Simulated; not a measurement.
A series of calculations on AlH2Cl3

Part 1: Relaxation

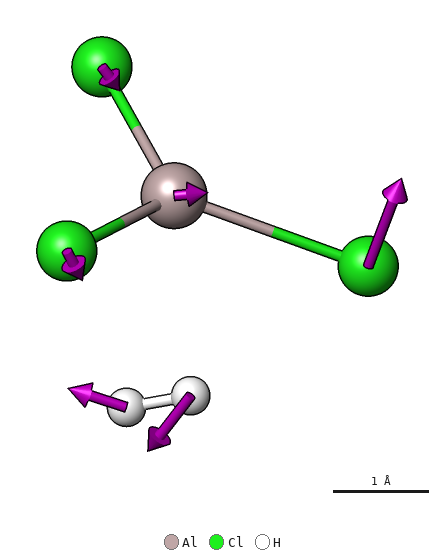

A relaxation of AlH₂Cl₃. The starting structure is drawn; purple arrows show the displacements, magnified 3 times. The two geometries are superimposed by the best rigid fit.

A ball-and-stick model, seen from a free direction.

The run was meant to prepare an end point of a later path (reaction) calculation, from a guessed geometry; whether the relaxed structure still is that end point isn't judged here.

The calculation used RKS B3LYP-D4/6-31G*.

Input
```yaml
crystal:
  periodic: [false, false, false]
  atoms:
    - { symbol: Al, position_ang: [-0.002097, 0.240265, 0.058265] }
    - { symbol: Cl, position_ang: [-0.004185, 0.489347, 2.229971] }
    - { symbol: Cl, position_ang: [1.808036, 0.196879, -0.970651] }
    - { symbol: Cl, position_ang: [-1.81252, 0.148503, -0.966615] }
    - { symbol: H, position_ang: [0.089826, -2.412174, 0.812073] }
    - { symbol: H, position_ang: [0.064841, -1.92842, 1.331959] }
basis:
  gaussian: { orbitals: "6-31G*" }
hamiltonian:
  xc: b3lyp
  dispersion: d4
relax:
  f_tol: 0.03
  max_steps: 50
```

Command:
```bash
dft run input.yaml --threads 1 --pin off --max-ram 2048MiB --backend cpu --events-out ev --progress --plain --runs-dir out
```

Question: What happened in the run?

Answer: The atom that moves furthest after the best rigid fit is Cl2 (0.39 Å). By element the largest moves are Cl 0.39 Å, H 0.28 Å, Al 0.12 Å. Among the contacts that change: Al1–Cl2 2.186 → 2.087 Å, H5–H6 0.711 → 0.746 Å. The energy falls by 0.158 eV in 7 geometry steps. The largest force component goes from 1.3 to 0.022 eV/Å.

Limits of the set-up: the start holds two separate molecules, 2.5 Å apart at their closest, whose relative position is a soft coordinate.

Part 2: Relaxation

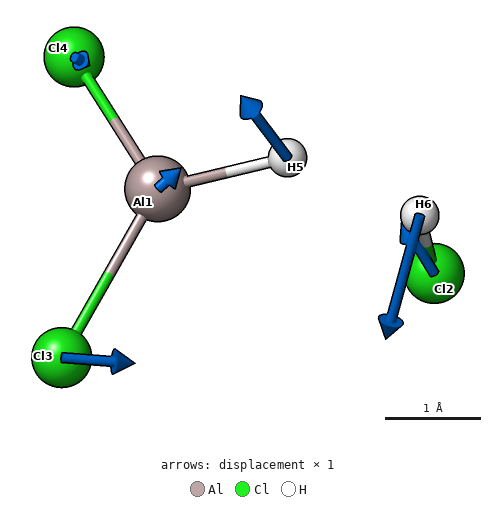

This is a relaxation of AlH2Cl3. The starting structure is drawn; blue arrows show the displacements, at their true length. The two geometries are superimposed by the best rigid fit.

The picture is a ball-and-stick view, seen at a tilt.

The run was meant to prepare an end point of a later path (reaction) calculation, from a guessed geometry; whether the relaxed structure still is that end point isn't judged here.

Method: RKS B3LYP-D4/6-31G*. Settings: no spin polarisation; force threshold 0.03 eV/Å; at most 50 steps.

**What did the optimiser do to the structure, and how much energy did it gain?**

The atom that moves furthest after the best rigid fit is H6 (1.53 Å). Largest moves by element: H 1.53 Å, Cl 0.81 Å, Al 0.35 Å. Some distances before and after: Al1–Cl2 3.428 → 2.674 Å, Cl2–H6 1.337 → 1.295 Å, Al1–Cl3 2.095 → 2.130 Å, Al1–Cl4 2.095 → 2.112 Å. New bonds form, among them: Al1–Cl2 (3.43 → 2.67 Å). Among the angles between lasting bonds that change: Cl3–Al1–Cl4 119.8° → 116.6°. The energy falls by 6.92 kcal/mol in 29 accepted moves (37 points after the start). The largest force component goes from 0.9 to 0.017 eV/Å. The line search rejected the trial steps at points 2, 12, 14, 18, 22, 26, 34, 36 of the run, counted from 0. The forces were under the threshold at step 9 (counted from 0), but the run went on from there.

Part 3: Path

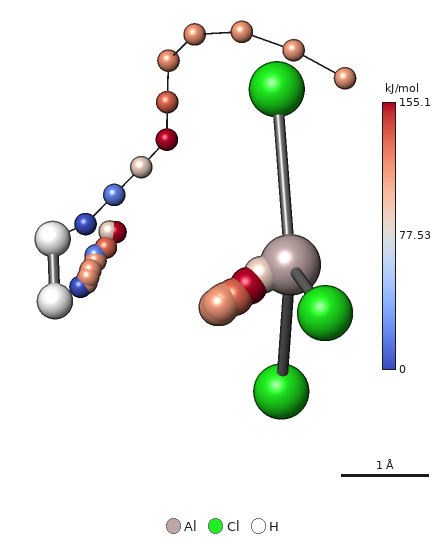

A nudged-elastic-band calculation for AlH2Cl3, made up at the start of AlCl3 and H$_{2}$. Images are numbered from 0 (start) to 10 (end). The start is drawn whole; smaller spheres mark the moving atoms (Al, H) in the later images, joined by lines and coloured by the energy of the image relative to the start. The picture is a ball-and-stick view, seen at a tilt.

These are results of RKS B3LYP-D4/6-31G*, not measurements. Run with 9 movable images; climbing image; force threshold 0.03 eV/Å; iteration limit 60; starting path through a guess of the saddle point.

Question: Describe the path and its energy.

Answer: Breaking: H–H (0.75 → 3.83 Å). Forming: Al–H (2.79 → 1.57 Å), Cl–H (3.21 → 1.30 Å). The highest point, image 4, lies 155.1 kJ/mol above the start and 41.9 kJ/mol above the end; the end is at +113.2 kJ/mol relative to the start. The band is converged.

Limits of the set-up: the start holds two separate molecules, 2.8 Å apart at their closest, whose relative position is a soft coordinate.

Cost: 6.9 min on 1 thread of Intel(R) Xeon(R) CPU @ 2.60GHz (Ice Lake) (shared host), peak memory 0.19 GiB.
